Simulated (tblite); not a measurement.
## Relaxed scan of C$_{2}$H$_{10}$B$_{4}$Si

System: C$_{2}$H$_{10}$B$_{4}$Si.
Method: GFN2-xTB relaxed scan under a harmonic restraint, gas phase (tblite 0.8.0).

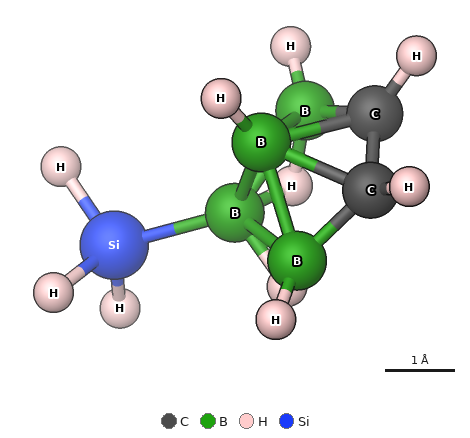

Figure 1. The input geometry (ball-and-stick view, seen at a tilt). Bond lengths as drawn: B–B 1.73 to 1.83 Å, B–C 1.51 to 1.78 Å, B–H 1.17 to 1.33 Å, B–Si 1.96 Å, C–C 1.42 Å, C–H 1.08 Å and H–Si 1.47 to 1.48 Å.

## Input file
```
{"job": {"xc": "GFN2-xTB", "basis": "xTB", "coordinate": [["d", [15, 3], 1], ["d", [15, 4], -1]], "kind": "drive"}, "charge": 0, "multiplicity": 1}
C     -0.880108    -1.849473    -0.277261
B     -1.252455    -0.666397     0.588066
B      0.734862    -0.254251    -1.323691
B     -0.103683     0.651923     0.032829
B      0.516202    -0.930841     0.336398
C      0.132098    -1.639355    -1.251426
H     -1.168491    -2.872394    -0.062588
H     -1.910495    -0.724595     1.555778
H      1.703892     0.023694    -1.920857
Si     0.369827     2.351131     0.890096
H     -0.395555     3.498799     0.350694
H      1.780065     2.742397     0.723171
H      0.116979     2.393330     2.340587
H      1.303680    -1.415469     1.050750
H      0.562124    -2.512934    -1.728519
H     -1.425188     0.469622    -0.015457
H     -0.090751     0.746853    -1.298469
```

The first line tells a small driver script what to run in tblite; the rest is the geometry in Å.

Command:
```bash
OMP_NUM_THREADS=1 python <driver script> task.json out
```

## Output
```
point  coordinate     E/eV
  0     -0.951     -434.53178
  1     -0.796     -434.45812
  2     -0.638     -434.40308
  3     -0.491     -434.33979
  4     -0.344     -434.25286
  5     -0.194     -434.14837
  6     -0.045     -434.02366
```

## Results in brief

```csv
quantity,value
outcome,converged
hardware,"1 CPU thread, shared host"
wall time,0.83 s
peak memory,0.18 GiB
```

Hardware: one thread of Arm Neoverse V2. The machine was shared with other jobs.
